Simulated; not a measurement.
# Cl on the C site in SiC: how the atoms around it move

Cl on the C site in SiC, a crystal with space group F4̄3m: charge state −1, in a supercell of 54 atoms whose total spin moment was set to 2 μB. The atoms were relaxed with r²SCAN.

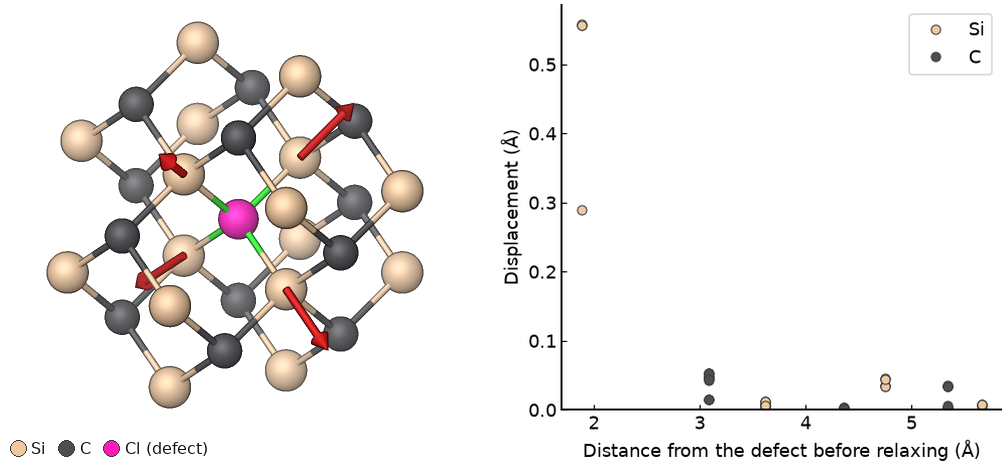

Left: the surroundings of the defect before relaxing, with arrows 3 times as long as the displacements. Right: how far each other atom moves.

The nearest neighbours of the Cl atom are four Si. Their distance from it grows from 1.89 to 2.38 Å on average. They don't all do so alike: afterwards they lie between 2.19 and 2.44 Å away. The largest displacement of another atom is 0.56 Å; beyond 4.6 Å, half the shortest distance between a defect and its periodic image, no atom moves by more than 0.05 Å.

Run time: 3.9 min on 4 threads of Intel Xeon 6975P-C (Granite Rapids), shared host (relaxation of atoms, r2SCAN, spin-polarised, Si27C26Cl, 54 atoms, charge -1, k-mesh 2×2×2, cutoff 500 eV).
